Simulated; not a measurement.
# Phonon-limited resistivity of AlCd in the L10 ordering, part 2 of 5

Each step names its level of theory.

So far. Step 2 (Relaxing cell and atoms): The largest force is now zero by symmetry and the largest stress component 0.042 GPa. Step 3 (Relaxing tightly for phonons): The largest force is now zero by symmetry and the largest stress component 0.0026 GPa, small enough for phonons.

The structure was built from a prototype and need not be the compound's stable phase.

**4. Phonons by linear response: q 2×2×1, k 6×6×4**

Level of this step: DFT PBE, scalar-relativistic, plane waves, PAW.

Couplings are defined for a stable lattice alone, so phonons come first.

The input, input.yaml:

```yaml
crystal:
  lattice:
    - [3.0649576125, 0.0, 0.0]
    - [0.0, 3.0649576125, 0.0]
    - [0.0, 0.0, 4.2731901178]
  atoms:
    - { symbol: Al, position: [0.0, 0.0, 0.0] }
    - { symbol: Cd, position: [0.5, 0.5, 0.5] }
kpoints:
  mp_grid: { grid: [6, 6, 4] }
hamiltonian:
  xc: pbe
scf:
  occupations: { method: methfessel_paxton, width: 0.2 }
output:
  eigenvalues: true
phonons:
  method: dfpt
  qmesh: [2, 2, 1]
  temperatures: { t_max: 1000, t_step: 50 }
  qpath:
    path:
      - [[0.0, 0.0, 0.0], [0.0, 0.5, 0.0], [0.5, 0.5, 0.0], [0.0, 0.0, 0.0], [0.0, 0.0, 0.5], [0.0, 0.5, 0.5], [0.5, 0.5, 0.5], [0.0, 0.0, 0.5]]
      - [[0.0, 0.5, 0.0], [0.0, 0.5, 0.5]]
      - [[0.5, 0.5, 0.0], [0.5, 0.5, 0.5]]
    npoints: 10
```

Run with:

```bash
> dft run input.yaml --threads 4 --pin off --max-ram 8192MiB --backend cpu --events-out ev --progress --plain --runs-dir out
```

Numbers of over 12 decimals in the logs are rounded to 6 here.

What it wrote:

```text
[...]
Crystal: 2 atoms, lattice volume = 40.142 Å³
Basis set: ecut = 420 eV, 783 PW (Γ), exchange–correlation on 48×48×60 points (8 copies of the dense FFT grid, shifted against one another)
Bands: 16, of which v1, the nominal top of the filled ones, is band 12 counted from 1 (11 counted from 0)
Symmetry: 16 space group operations
k-points: 30 of 144
[...]
SCF iter   1: F=—  HF=-8791.621333 eV  |F-HF|=—  |Δ(HF+E_count)|=         —  Δρ=1.60e-3  dr2=1.24e-3  ethr=1.77e-3  ⟨swp⟩=4.6  Hψ=2108  notcnv=0
[...]
SCF iter   7: F=-8791.621615 eV  HF=-8791.621615 eV  |F-HF|=3.64e-12  |Δ(HF+E_count)|=  2.07e-10  S|Δr|=    0.00e0  Δρ=1.67e-7  dr2=4.42e-12  ethr=1.00e-12  ⟨swp⟩=4.9  Hψ=2207  notcnv=0
SCF 1 converged in 7 iterations: F = -8791.621615 eV  dr2 = 4.42e-12
[...]
phonons: the bands overlap, so this run is a metal and interpolates without the dipole-dipole term. If the crystal is really an insulator or semiconductor, its LO-TO splitting is missing
NSCF: frozen V_eff on 30 k-points
[...]
DFPT response loops at q = (0, 0, 0) (fractional): preconditioner auto → Kerker (q_TF=auto, 2.486 Å⁻¹) (partly filled bands, converged f_vac=0.000); β = 1.00, the filter's whole step (`scf.mixing.beta` (0.50) is not read by the response loops under this deck's `scf.mixing.preconditioner`; to damp them name `kerker` or `kerker_dos`, under which they read `scf.mixing.beta`, and type it under 1.00, their step now; both keys bind the ground state too); Broyden in place of MSR1
[...]
SCF converged after 7 iterations
Stability not checked: this state was not tested for a lower state beside it, because cold or Methfessel-Paxton smearing, or corrected tetrahedra, fill the levels in a way that the test cannot read (fill_not_monotonic; see scf.lower_state_search)
Free energy (F): -8791.621615 eV
[...]
Internal energy: -8791.619494 eV  (E = F + TS)
E sigma→0 (E₀):  -8791.621084 eV
Entropy (-TS):   -0.002121 eV (-1.061 meV/atom)
Fermi energy:    11.103080 eV
[...]
--- Band table (eV; the first three rows and the last of 30) ---
  k-point 0: bands = [... 8 lower, 2.3487, 2.5551, 9.3442, 11.2639, 16.4710, 16.4710, 17.9486, 20.0745]
  k-point 1: bands = [... 8 lower, 2.3334, 2.5560, 6.4526, 14.9986, 17.0587, 17.0587, 17.8904, 20.2361]
  k-point 2: bands = [... 8 lower, 2.5568, 3.3343, 4.0547, 17.8309, 18.3099, 18.3099, 19.3097, 19.4620]
  k-point 29: bands = [... 8 lower, 2.9044, 10.8798, 11.5189, 11.5189, 11.8659, 11.8659, 12.3346, 13.6604]
--- Phonons (Γ-DFPT): 4 representative perturbations + reference (Σ response iterations 14) ---
  ASR residual: 9.365e-5 → 0.000e0 eV/Å²; symmetrization residual: 8.917e-6 eV/Å²
  ASR residual per site (eV/Å²): 2.17e-5 9.36e-5
  Γ frequencies (cm⁻¹): 0.00 0.00 0.00 94.50 94.50 203.19
--- Phonons (arbitrary-q DFPT): 3 irreducible q on the 2×2×1 mesh ---
  q = [0.0000, 0.0000, 0.0000] (star 1, of the zone-centre solve; hermiticity 5.40e-6, symmetrization 5.49e-13): -0.00 0.00 0.00 94.50 94.50 203.19
  q = [0.0000, -0.5000, 0.0000] (star 2, 6 solved perturbations on 48 of 144 k-point pairs; hermiticity 5.92e-13, symmetrization 6.09e-14): 48.60 82.37 117.01 126.67 185.53 195.56
  q = [-0.5000, -0.5000, 0.0000] (star 1, 4 solved perturbations in 156 linear systems a pass and spin channel, the states on 48 of 144 k-point pairs; hermiticity 3.16e-6, symmetrization 3.33e-12): 54.97 55.36 55.36 176.17 176.38 176.38
  sum rule: each row above includes the acoustic sum rule's correction from the zone centre's row sums; it moved no ω² by more than (0.48 cm⁻¹)²
  mesh force constants: q→R imaginary residual 2.07e-47; ASR residual 9.365e-5 → 0.000e0 eV/Å²; symmetrization residual 1.332e-15 eV/Å²
  interpolated dispersion: 93 rows × 6 modes
  density of states and harmonic sums: on the 20×20×15 q-mesh, interpolated from the force constants of a 2×2×1 supercell (no non-analytic term)
  largest difference from the sums on the solved wave vectors: F 1.44e-1 eV, S 2.08e-4 and C_V 6.46e-5 eV/K
  zero-point energy: 0.043308 eV/cell   skipped modes (ω ≤ 0): 3   left out of the sums: 8.33e-5 of the cell's modes: C_V's classical limit lies that fraction below 3 k_B per atom; for a crystal, a wire or a layer, F and S can be off by more, and a phonons.interpolated_qmesh denser along its periods is the remedy for the sampling
```

Wall time 9.2 s (4 threads of Arm Neoverse V2, shared host); peak memory 0.45 GiB.

This step gave:

| Item | Value |
| --- | --- |
| zero point energy | 0.04331 eV/cell |
| share of imaginary modes in the plain interpolation between solved wavevectors | 0 |
| highest frequency, solved or plainly interpolated | 203.2 cm⁻¹ |
| Debye temperature (second moment) | 235 K |

Solved on the 2×2×1 mesh alone; all other wavevectors are interpolated, and an axis with one point has no dispersion of its own. The phonon branches at the labelled points (cm⁻¹):

| point | branch 1 | branch 2 | branch 3 | branch 4 | branch 5 | branch 6 |
| --- | --- | --- | --- | --- | --- | --- |
| Γ | 0 | 0 | 0 | 94 | 94 | 203 |
| X | 49 | 82 | 117 | 127 | 186 | 196 |
| M | 55 | 55 | 55 | 176 | 176 | 176 |
| Γ | 0 | 0 | 0 | 94 | 94 | 203 |
| Z | 42 | 42 | 85 | 85 | 89 | 182 |
| R | 49 | 82 | 117 | 127 | 186 | 196 |
| A | 55 | 115 | 115 | 145 | 145 | 176 |
| Z | 42 | 42 | 85 | 85 | 89 | 182 |
| jump to X | 49 | 82 | 117 | 127 | 186 | 196 |
| R | 49 | 82 | 117 | 127 | 186 | 196 |
| jump to M | 55 | 55 | 55 | 176 | 176 | 176 |
| A | 55 | 115 | 115 | 145 | 145 | 176 |

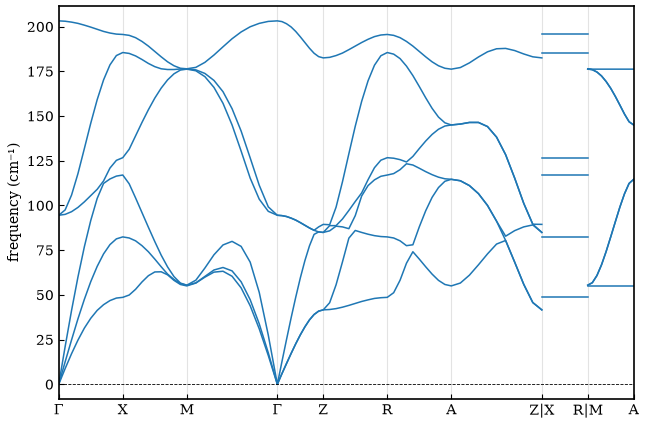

Phonon branches along the path.

Lowest modes at the softest wavevector of the mesh. Modes at q = (0.500, 0.000, 0.000), with each element's share of the kinetic energy:

| mode | frequency (cm⁻¹) | Al % | Cd % |
| --- | --- | --- | --- |
| 1 | 48.6 | 0 | 100 |
| 2 | 82.4 | 0 | 100 |
| 3 | 117.0 | 100 | 0 |
| 4 | 126.7 | 0 | 100 |
| 5 | 185.5 | 100 | 0 |
| 6 | 195.6 | 100 | 0 |

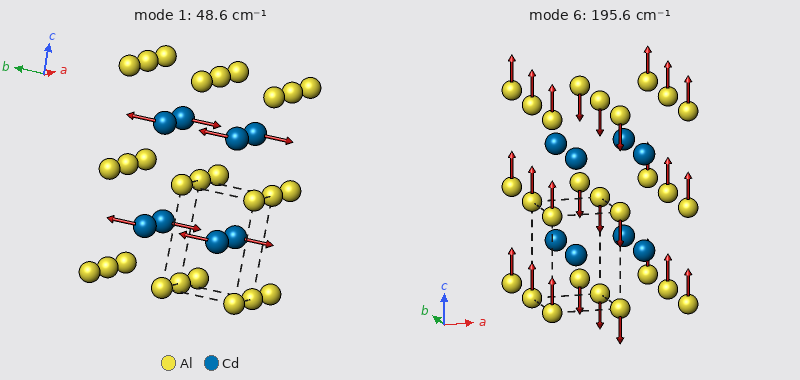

Displacement patterns of modes 1 and 6 at q = (0.500, 0.000, 0.000); arrows are exaggerated. 2×2×2 cells are drawn. Some periodic images of atoms are drawn too.

Among the solved wavevectors the lowest mode, translations apart, is 48.6 cm⁻¹, so these are real on this k mesh.

(Part 2 of 5 ends here.)

[Logs are printed without paths, hosts, clocks, repeated set-up lines and the standing remarks that a program may print on its own settings, such as how far it seeks lower states.]

[Hosts, paths, dates, database ids (printed as entryN), source tags and the programs' standing remarks are cut or masked in the printed files.]
